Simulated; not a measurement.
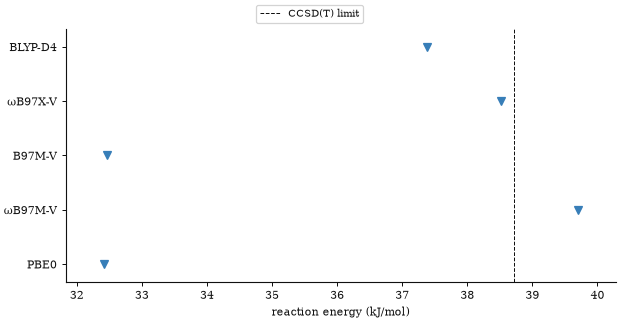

Electronic reaction energy of BSiNH₆S ([SiH3]NBS) + H₂S (S) → BH₃S₂ (SBS) + SiNH₅ (N[SiH3]) (SMILES in brackets) at several levels (functionals in def2-TZVPP unless a basis is named), isolated molecules at PBE0-D4 triple-zeta geometries, minima by their frequencies, no zero-point or thermal terms. The line is frozen-core CCSD(T) at the basis limit (MP2 extrapolated from triple and quadruple zeta, plus CCSD(T) less MP2 in a smaller set). No dispersion term is added to PBE0.

Question: What range do the values span, the line included?

Answer: From 32.4 kJ/mol (PBE0) to 39.7 kJ/mol (ωB97M-V).

Question: What do zero-point energy and temperature add?

Answer: Zero-point change 6.7 kJ/mol; at 298.15 K and 1 bar the CCSD(T) limit plus thermal terms gives an enthalpy of reaction of 43.3 and a free energy of 40.8 kJ/mol (harmonic PBE0-D4 modes, ideal gas).

Note: one conformer of each flexible molecule.
